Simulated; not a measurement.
# Screening of a field by NaMgF₃ (001), MgF₂ faces, 5 units

NaMgF₃ (001), MgF₂ faces, 5 units in a weak electric field along the normal (PBEsol in the unnamed code), with the atoms held in place. The curve is the change of the local field over that of the applied one, averaged over planes and then over 3.9 Å along z; ticks mark the 11 atomic layers.

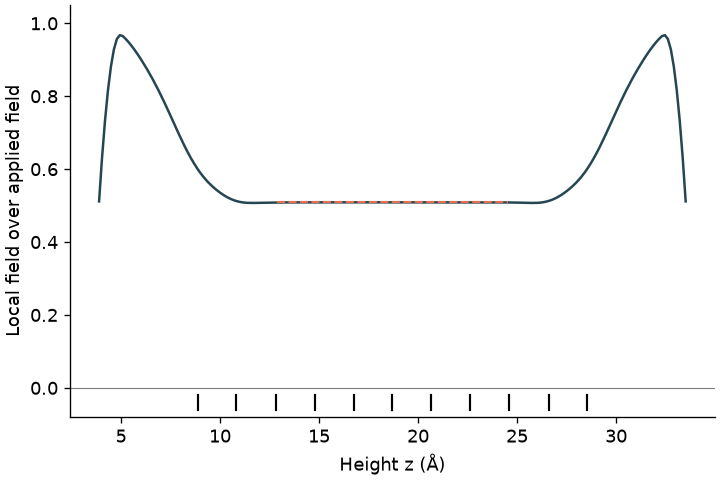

In the middle it averages 0.51 of the applied field (dashed), whose inverse, about 2.0, is a rough figure for the permittivity of the interior across the layers, from the electrons alone since the atoms are held.

Values given without a source come from calculations.

Wall times in the study that this comes from, which may hold more runs than are used here (unnamed code, SCF, PBEsol, Na5Mg6F17, 28 atoms, k-mesh 8×8×1, cutoff 420 eV): 2 runs, 53 to 56 s each, on 4 threads of Arm Neoverse V2, shared host.
